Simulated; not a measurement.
# A defect in a wire: armchair BN nanoribbon (N = 3, H edges), P in place of one edge or surface N, part 4 of 4

Aim: how much does this defect scatter, and at which energies?

DFT PBE, plane waves, PAW; relaxation of a wire's period (the session's first sound run).

So far. Step 2 (The relaxed wire): The cell's length comes to 4.423 Å with spin left out. Step 3 (The perfect wire): At the computed energy nearest the Fermi level there are 0 channels a spin; the gap is 4.64 eV.

## Step 4: Relaxation of the scattering region (continued)

Level of this step: DFT PBE, plane waves, PAW; relaxation of a junction in a wire, ends held.

Step by step (22 of 27):

| step | energy less that of the first step (eV) | largest force component (eV/Å) |
| --- | --- | --- |
| 1 | 0.0000 | 14.4654 |
| 2 | -3.9687 | 6.6475 |
| 3 | -5.4734 | 1.9373 |
| 5 | -5.9375 | 0.3730 |
| 6 | -5.9707 | 0.1528 |
| 7 | -5.9840 | 0.0980 |
| 8 | -5.9930 | 0.0655 |
| 10 | -6.0227 | 0.0782 |
| 11 | -6.0373 | 0.1241 |
| 12 | -6.0465 | 0.1643 |
| 13 | -6.0578 | 0.1113 |
| 15 | -6.0693 | 0.1714 |
| 16 | -6.0755 | 0.1558 |
| 17 | -6.0851 | 0.2020 |
| 18 | -6.0880 | 0.2673 |
| 20 | -6.1019 | 0.1393 |
| 21 | -6.1067 | 0.0633 |
| 22 | -6.1102 | 0.0455 |
| 23 | -6.1135 | 0.1088 |
| 25 | -6.1179 | 0.0507 |
| 26 | -6.1187 | 0.0411 |
| 27 | -6.1189 | 0.0442 |

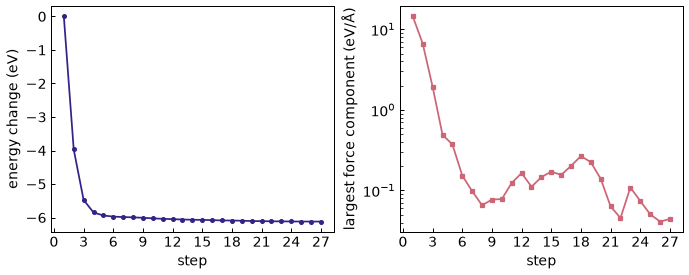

Energy and largest force along the relaxation.

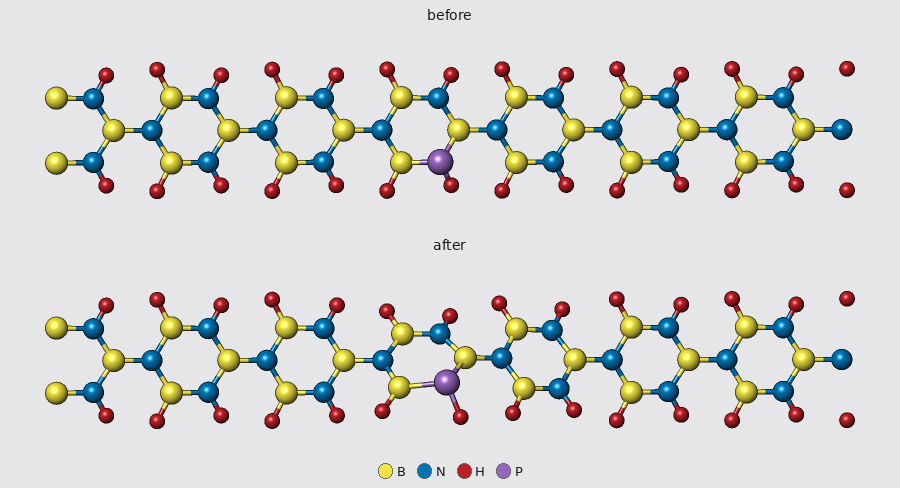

The structure before and after the relaxation, drawn at the same scale. Bonds to atoms that aren't drawn are left out.

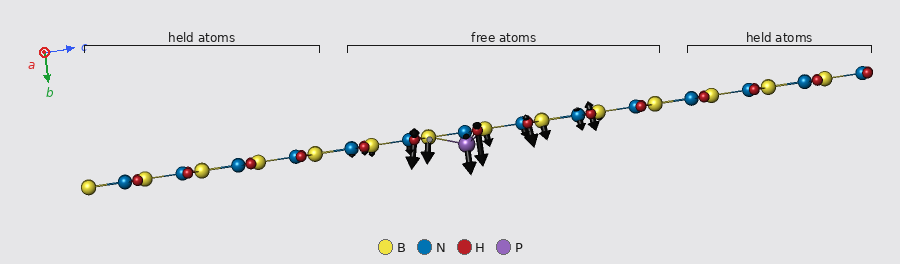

Displacements in the relaxation, scaled; the longest in the cell stands for 2.48 Å. Bonds to atoms that aren't drawn are left out.

The atoms that moved most (Å):

| atom | dx | dy | dz | length |
| --- | --- | --- | --- | --- |
| H35 | -0.047 | 2.485 | -0.006 | 2.485 |
| H29 | 0.391 | 1.952 | -0.469 | 2.046 |
| P33 | 0.379 | 1.818 | -0.016 | 1.857 |
| H39 | 0.306 | 1.648 | 0.174 | 1.685 |
| B31 | 0.223 | 1.586 | -0.313 | 1.632 |
| H45 | 0.197 | 1.094 | 0.141 | 1.121 |
| B41 | 0.170 | 1.091 | 0.128 | 1.111 |
| B37 | 0.101 | 0.927 | 0.117 | 0.940 |

The largest force component on a free atom ends at 0.044 eV/Å, under the limit of 0.06. P ends nearest to H at 1.42 Å, B at 1.88 Å and B at 1.91 Å. 6 atoms of the wire itself, hydrogen apart, moved by over 0.45 Å, up to 1.63 Å.

## Step 5: The open system

This step: DFT PBE, plane waves, PAW; transmission of a junction in a wire.

The cell is now read as a scatterer between two semi-infinite leads, named by two sites one period apart. The scattering states in its self-consistent potential are matched to the leads' states at each energy. One point across is taken, as for a wire in vacuum.

Contents of input.yaml:

```yaml
crystal:
  lattice:
    - [11.503, 0.0, 0.0]
    - [0.0, 7.0, 0.0]
    - [0.0, 0.0, 30.9633277827]
  atoms:
    - { symbol: B, position: [0.392216367, 0.5, 0.000701749] }
    - { symbol: B, position: [0.607812504, 0.5, 0.000701749] }
    - { symbol: "N", position: [0.394732739, 0.5, 0.046595071] }
    - { symbol: "N", position: [0.605296131, 0.5, 0.046595071] }
    - { symbol: H, position: [0.317739694, 0.5, 0.062587179] }
    - { symbol: H, position: [0.682289177, 0.5, 0.062587179] }
    - { symbol: B, position: [0.500014435, 0.5, 0.071820643] }
    - { symbol: "N", position: [0.500014435, 0.5, 0.119236233] }
    - { symbol: H, position: [0.29903744, 0.5, 0.125786249] }
    - { symbol: H, position: [0.700991431, 0.5, 0.125786249] }
    - { symbol: B, position: [0.392216367, 0.5, 0.143558892] }
    - { symbol: B, position: [0.607812504, 0.5, 0.143558892] }
    - { symbol: "N", position: [0.394732739, 0.5, 0.189452214] }
    - { symbol: "N", position: [0.605296131, 0.5, 0.189452214] }
    - { symbol: H, position: [0.317739694, 0.5, 0.205444322] }
    - { symbol: H, position: [0.682289177, 0.5, 0.205444322] }
    - { symbol: B, position: [0.500014435, 0.5, 0.214677786] }
    - { symbol: "N", position: [0.500014435, 0.5, 0.262093376] }
    - { symbol: H, position: [0.29903744, 0.5, 0.268643392] }
    - { symbol: H, position: [0.700991431, 0.5, 0.268643392] }
    - { symbol: B, position: [0.3920430622, 0.5119817657, 0.2860881821] }
    - { symbol: B, position: [0.6078514859, 0.5078597675, 0.2862599329] }
    - { symbol: "N", position: [0.3944623134, 0.5407704411, 0.3314808942] }
    - { symbol: "N", position: [0.6052101626, 0.529155576, 0.3319433068] }
    - { symbol: H, position: [0.3176286003, 0.5554389805, 0.3472772299] }
    - { symbol: H, position: [0.682031836, 0.5354188861, 0.3480255153] }
    - { symbol: B, position: [0.4997986376, 0.5557370974, 0.3561386423] }
    - { symbol: "N", position: [0.4995236659, 0.5996591832, 0.4026496809] }
    - { symbol: H, position: [0.333019507, 0.7789214419, 0.3963592712] }
    - { symbol: H, position: [0.6613718667, 0.4138848947, 0.4140949523] }
    - { symbol: B, position: [0.4115983226, 0.7265631857, 0.4191755711] }
    - { symbol: B, position: [0.5868994304, 0.5119420703, 0.4302268019] }
    - { symbol: P, position: [0.4276982953, 0.8311023455, 0.4746413219] }
    - { symbol: "N", position: [0.5865877705, 0.5292860462, 0.4761339954] }
    - { symbol: H, position: [0.313641241, 0.8549344524, 0.4909725842] }
    - { symbol: H, position: [0.6454141363, 0.4439118154, 0.4915148227] }
    - { symbol: B, position: [0.5087986014, 0.6324455179, 0.5041854471] }
    - { symbol: "N", position: [0.5065884305, 0.5971155893, 0.5505425731] }
    - { symbol: H, position: [0.3256201025, 0.7353669356, 0.5599647305] }
    - { symbol: H, position: [0.6870310384, 0.4482288743, 0.552571015] }
    - { symbol: B, position: [0.4070283211, 0.6557989697, 0.5762678972] }
    - { symbol: B, position: [0.6022603493, 0.500885197, 0.5721295041] }
    - { symbol: "N", position: [0.4055739635, 0.6152196601, 0.6212246604] }
    - { symbol: "N", position: [0.5975542582, 0.4709472034, 0.6174365369] }
    - { symbol: H, position: [0.3349004322, 0.6562871211, 0.6385538326] }
    - { symbol: H, position: [0.6667995321, 0.4084370414, 0.632070145] }
    - { symbol: B, position: [0.5006693966, 0.5275131258, 0.6440125382] }
    - { symbol: "N", position: [0.5000336192, 0.503595992, 0.6909504022] }
    - { symbol: H, position: [0.2996985834, 0.4986713167, 0.6966834972] }
    - { symbol: H, position: [0.7004694176, 0.5004794425, 0.6967974379] }
    - { symbol: B, position: [0.392216367, 0.5, 0.714987463] }
    - { symbol: B, position: [0.607812504, 0.5, 0.714987463] }
    - { symbol: "N", position: [0.394732739, 0.5, 0.760880785] }
    - { symbol: "N", position: [0.605296131, 0.5, 0.760880785] }
    - { symbol: H, position: [0.317739694, 0.5, 0.776872893] }
    - { symbol: H, position: [0.682289177, 0.5, 0.776872893] }
    - { symbol: B, position: [0.500014435, 0.5, 0.786106357] }
    - { symbol: "N", position: [0.500014435, 0.5, 0.833521947] }
    - { symbol: H, position: [0.29903744, 0.5, 0.840071963] }
    - { symbol: H, position: [0.700991431, 0.5, 0.840071963] }
    - { symbol: B, position: [0.392216367, 0.5, 0.857844606] }
    - { symbol: B, position: [0.607812504, 0.5, 0.857844606] }
    - { symbol: "N", position: [0.394732739, 0.5, 0.903737928] }
    - { symbol: "N", position: [0.605296131, 0.5, 0.903737928] }
    - { symbol: H, position: [0.317739694, 0.5, 0.919730036] }
    - { symbol: H, position: [0.682289177, 0.5, 0.919730036] }
    - { symbol: B, position: [0.500014435, 0.5, 0.9289635] }
    - { symbol: "N", position: [0.500014435, 0.5, 0.97637909] }
    - { symbol: H, position: [0.29903744, 0.5, 0.982929106] }
    - { symbol: H, position: [0.700991431, 0.5, 0.982929106] }
kpoints:
  mp_grid: { grid: [1, 1, 3] }
scf:
  occupations: { method: fermi_dirac, width: 0.05 }
hamiltonian:
  xc: pbe
output:
  transmission:
    e_range: [-1.26, 1.26]
    de: 0.035
    kmesh: [1, 1]
    reduced_basis: true
    leads: [[60, 0]]
  dos: { projected: true, e_range: [-4, 3] }
  write_potential: true
  write_density: true
  volumetric_format: npy
  elf: true
basis:
  ecutwfc: "350 eV"
```

Started as:

```
$ dft run input.yaml --threads 4 --pin off --max-ram 16384MiB --backend cpu --events-out ev --progress --plain --runs-dir out
```

Numbers of over 12 decimals in the logs are rounded to 6 here.

The log of the run:

```text
[...]
Crystal: 70 atoms, lattice volume = 2493.198 Å³
Basis set: ecut = 350 eV, 37169 PW (Γ)
Bands: 168, of which v1, the nominal top of the filled ones, is band 98 counted from 1 (97 counted from 0)
Symmetry: 1 space group operations
[...]
k-points: 2 of 3 (time reversal used)
[...]
SCF iter   1: F=—  HF=-12195.788322 eV  |F-HF|=—  |Δ(HF+E_count)|=         —  Δρ=2.52e-3  dr2=1.07e-1  ethr=1.77e-3  ⟨swp⟩=9.0  Hψ=2000  notcnv=0  defer=81
[...]
SCF iter   8: F=-12195.825820 eV  HF=-12195.825820 eV  |F-HF|=1.59e-8  |Δ(HF+E_count)|=   3.06e-7  Δρ=1.66e-6  dr2=7.08e-8  ethr=5.10e-11  ⟨swp⟩=31.0  Hψ=3502  notcnv=0
SCF 1 converged in 8 iterations: F = -12195.825820 eV  dr2 = 7.08e-8
[...]
transmission: 35 of 210 steps passed
transmission: 70 of 210 steps passed
[...]
transmission: 210 of 210 steps passed
WARN: The output density's exchange-correlation potential varies sharply where the density is thin. Do not read a vacuum level from v_tot or v_xc, or from such a field of the output density. On a cell that repeats whose density bears no net charge and no dipole along the vacuum's axis use v_es (v_loc + v_h of the components); under efield.dipole_correction with no amplitude use v_es + v_field, which holds any externa [...]
Second SCF, for the conductance: iteration 1, dr2 2.540e-7 eV
Second SCF, for the conductance: iteration 2, dr2 1.115e-7 eV
Second SCF, for the conductance: iteration 3, dr2 2.281e-8 eV
transmission: 35 of 210 steps passed
transmission: 70 of 210 steps passed
[...]
transmission: 210 of 210 steps passed
SCF converged after 8 iterations
Free energy (F): -12195.825820 eV
[...]
Internal energy: -12195.825820 eV  (E = F + TS)
E sigma→0 (E₀):  -12195.825820 eV
Fermi energy:    -2.014398 eV
[...]
--- Band table (eV) ---
  k-point 0: bands = [... 94 lower, -4.6465, -4.5078, -4.2584, -3.9812, -0.0461, 0.3935, 0.6285, 0.6772, ... 66 higher]
  k-point 1: bands = [... 94 lower, -4.7124, -4.4695, -4.2592, -3.9834, -0.0465, 0.4190, 0.5543, 0.6799, ... 66 higher]
--- Transmission ---
  basis      : 591 plane waves across, 35 finite elements along
  points     : 1, standing for a mesh of 1 x 1
[...]
crystal 0  : N3H4B3, at the sites [60, 0], period 4.4233 Å, over 17.69 Å; its Hamiltonian steps by up to 71.8 meV: too much for a lead, lay more layers or, if its atoms are ordered, name the step of that order
[...]
channels       : 0.000000e0 a spin
[...]
slowest decay  : 0.3467 /Å at (0.0000, 0.0000)
  junction   : crystal 0 to crystal 0, 2.64 to 29.18 Å
    transmission   : 0.000000e0 a spin
[...]
```

It took 2.7 min on 4 threads of Arm Neoverse V1, shared host; peak memory 3.5 GiB; 9.2 min of CPU time.

This step gave:

| Quantity | Value |
| --- | --- |
| transmission at the energy nearest the Fermi level, one spin | 0 |
| step of the lead's Hamiltonian | 71.8 meV |
| slowest decay in the lead at the energy nearest the Fermi level | 0.3467 Å⁻¹ |

The transmission, one spin stays at 0 for energy from -1.26 to 1.26 eV.

The open channels of the lead, one spin stays at 0 for energy from -1.26 to 1.26 eV.

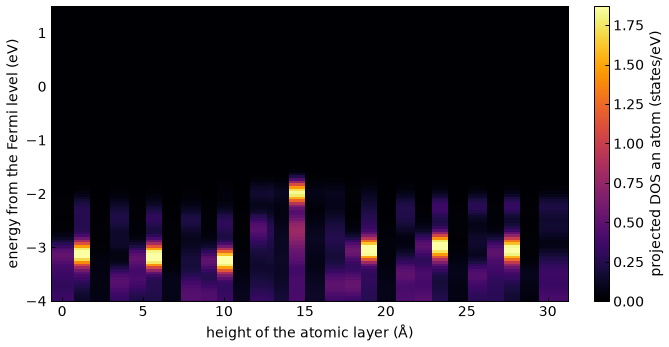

Projected DOS an atom over height of the atomic layer and energy from the Fermi level.  broadened by a Gaussian of 0.15 eV, since few k-points sample the long cell.

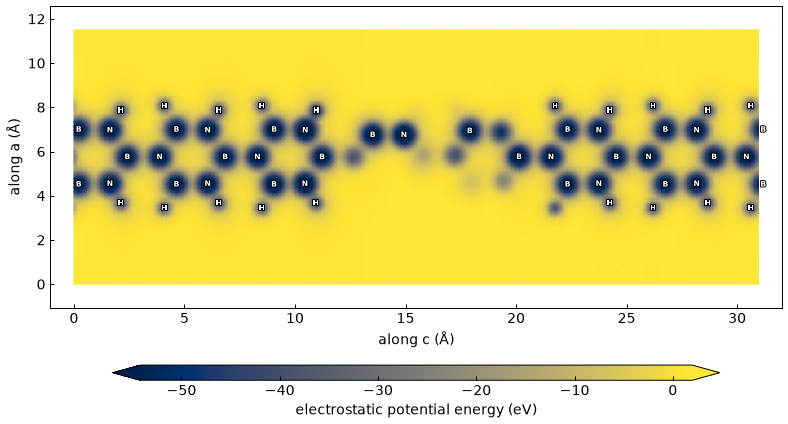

Electrostatic potential energy in the ca plane at fractional y = 0.528, with atoms of B and N and H within 0.2 Å of it. With pseudopotentials it is smooth inside the atoms' cores, unlike the true potential.

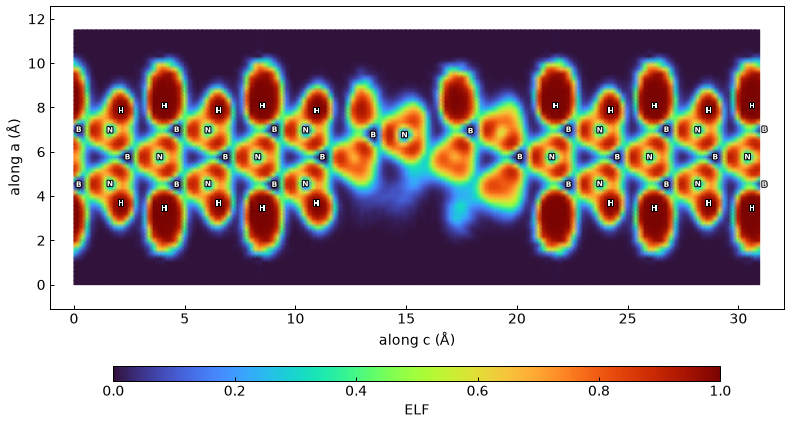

ELF in the ca plane at fractional y = 0.528, with atoms of B and N and H within 0.2 Å of it. It is the smooth field of the valence electrons, not physical close to the nuclei.

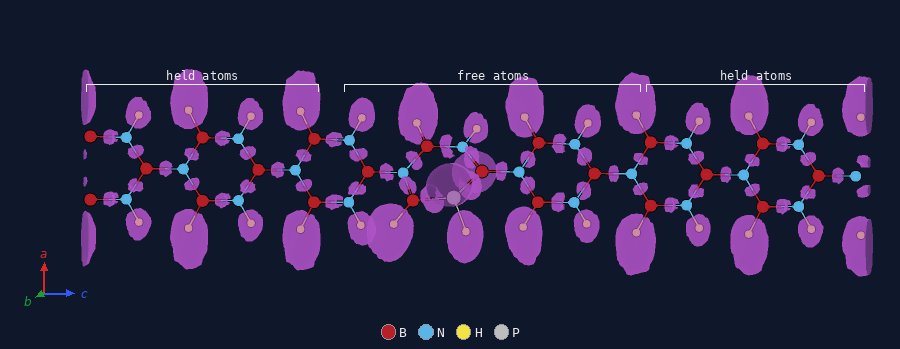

Surface of ELF = 0.85. Bonds to atoms that aren't drawn are left out.

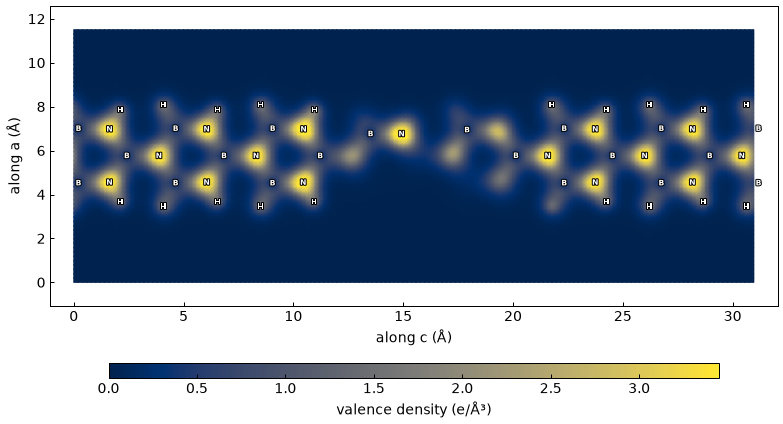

Valence density in the ca plane at fractional y = 0.528, with atoms of B and N and H within 0.2 Å of it. It is the smooth field of the valence electrons, not physical close to the nuclei.

The transmission at the computed energy nearest the Fermi level is 0, with 0 channels a spin open in the lead. The lead's Hamiltonian steps by 71.8 meV, which the program calls too much for a lead.

## Step 6: The perfect wire

This step: DFT PBE, plane waves, PAW; channels and complex bands of a perfect wire; changed: output.transmission.e_range = [-0.02, 0.02], output.transmission.de = 0.01, scf.max_iter = 75.

System of this step: armchair BN nanoribbon (N = 3, H edges). The cell holds 10 atoms: 3 B, 3 N and 4 H. Its edges and angles: a = 11.503 Å, b = 7.000 Å, c = 4.423 Å, α = 90.0°, β = 90.0°, γ = 90.0°. Vacuum lies along a and b. The structure's axis is c.

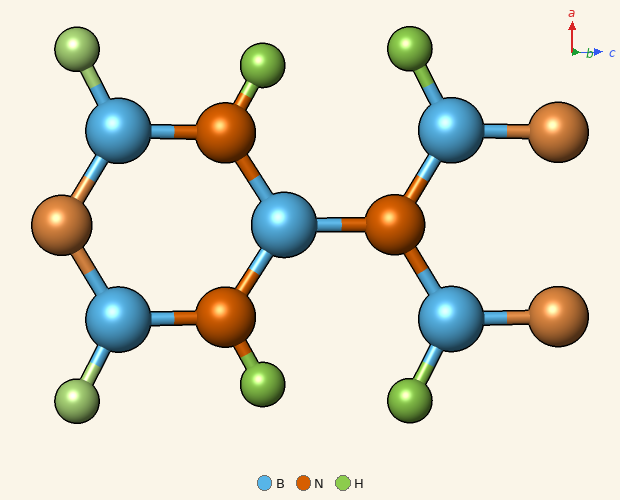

The cell of this step (boron blue, nitrogen orange, hydrogen green). Some periodic images of atoms are drawn too.

The input of the run on the perfect lead is made doubtful on purpose.

Contents of input.yaml:

```yaml
crystal:
  lattice:
    - [11.503, 0.0, 0.0]
    - [0.0, 7.0, 0.0]
    - [0.0, 0.0, 4.4233325404]
  atoms:
    - { symbol: B, position: [0.392216367, 0.5, 0.004912244] }
    - { symbol: B, position: [0.607812504, 0.5, 0.004912244] }
    - { symbol: "N", position: [0.394732739, 0.5, 0.326165498] }
    - { symbol: "N", position: [0.605296131, 0.5, 0.326165498] }
    - { symbol: H, position: [0.317739694, 0.5, 0.438110253] }
    - { symbol: H, position: [0.682289177, 0.5, 0.438110253] }
    - { symbol: B, position: [0.500014435, 0.5, 0.502744501] }
    - { symbol: "N", position: [0.500014435, 0.5, 0.834653632] }
    - { symbol: H, position: [0.29903744, 0.5, 0.880503743] }
    - { symbol: H, position: [0.700991431, 0.5, 0.880503743] }
kpoints:
  mp_grid: { grid: [1, 1, 19] }
scf:
  occupations: { method: fermi_dirac, width: 0.05 }
  max_iter: 75
hamiltonian:
  xc: pbe
output:
  transmission:
    e_range: [-0.02, 0.02]
    de: 0.01
    kmesh: [1, 1]
    reduced_basis: true
    leads: [[0, 0]]
basis:
  ecutwfc: "350 eV"
```

The log of the run:

```text
[...]
Crystal: 10 atoms, lattice volume = 356.171 Å³
Basis set: ecut = 350 eV, 5335 PW (Γ)
Bands: 24, of which v1, the nominal top of the filled ones, is band 14 counted from 1 (13 counted from 0)
Symmetry: 4 space group operations
[...]
k-points: 10 of 19 (time reversal used)
[...]
SCF iter   1: F=—  HF=-1689.545469 eV  |F-HF|=—  |Δ(HF+E_count)|=         —  Δρ=2.49e-3  dr2=1.28e-2  ethr=1.77e-3  ⟨swp⟩=7.3  Hψ=1435  notcnv=0  defer=1
[...]
SCF iter   7: F=-1689.551049 eV  HF=-1689.551049 eV  |F-HF|=2.41e-8  |Δ(HF+E_count)|=   4.44e-8  Δρ=3.37e-6  dr2=2.19e-8  ethr=3.57e-10  ⟨swp⟩=11.7  Hψ=1188  notcnv=0
SCF 1 converged in 7 iterations: F = -1689.551049 eV  dr2 = 2.19e-8
[...]
transmission: 5 of 30 steps passed
transmission: 10 of 30 steps passed
[...]
transmission: 30 of 30 steps passed
SCF converged after 7 iterations
Free energy (F): -1689.551049 eV
[...]
Internal energy: -1689.551049 eV  (E = F + TS)
E sigma→0 (E₀):  -1689.551049 eV
Fermi energy:    -1.904175 eV
[...]
--- Band table (eV; the first three rows and the last of 10) ---
  k-point 0: bands = [... 10 lower, -6.5461, -5.4508, -5.2232, -4.2228, 0.4157, 0.7696, 1.4930, 1.5454, ... 6 higher]
  k-point 1: bands = [... 10 lower, -6.5269, -5.4738, -5.2184, -4.2719, 0.4642, 0.7859, 1.4674, 1.5657, ... 6 higher]
  k-point 2: bands = [... 10 lower, -6.4862, -5.5399, -5.2038, -4.4123, 0.6018, 0.8350, 1.3949, 1.6268, ... 6 higher]
  k-point 9: bands = [... 10 lower, -6.7674, -6.3422, -6.2677, -5.0291, 0.6454, 2.0121, 2.4201, 2.7533, ... 6 higher]
--- Transmission ---
  basis      : 591 plane waves across, 5 finite elements along
  points     : 1, standing for a mesh of 1 x 1
[...]
crystal 0  : N3H4B3, at the sites [0, 0], period 4.4233 Å: whole cells are its period
[...]
channels       : 0.000000e0 a spin
[...]
slowest decay  : 0.3476 /Å at (0.0000, 0.0000)
```

It took 6.1 s on 4 threads; peak memory 0.53 GiB.

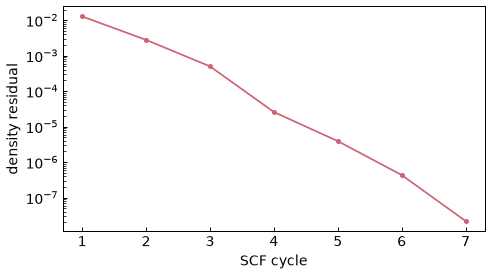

Residual by cycle in this run.

The run finished. A setting was moved off its sound value on purpose, so it serves as a test and not as the result.

The fault put into the input: a range too narrow for a conductance (output.transmission.e_range = [-0.02, 0.02] and output.transmission.de = 0.01).

## Step 7: Summary of results

The undoped leads have a gap, so the conductance at their level is exponentially small; the transmission in the bands is what a gate or doping would reach. Transport is coherent and elastic here: the atoms are frozen, so scattering by vibrations plays no part. With P in place of one edge or surface N several atoms of the wire itself moved far in the relaxation, so the changed stretch between the held leads may scatter as well as the defect. In 1 run the program finds the step of the lead's Hamiltonian too large, so longer leads may change the transmission. A cutoff under the files' recommended one was taken to save time; its effect on T(E) was not tested here.

[Logs are printed without paths, hosts, clocks, repeated set-up lines and the standing remarks that a program may print on its own settings, such as how far it seeks lower states.]

[Hosts, paths, dates, database ids (printed as entryN), source tags and the programs' standing remarks are cut or masked in the printed files.]
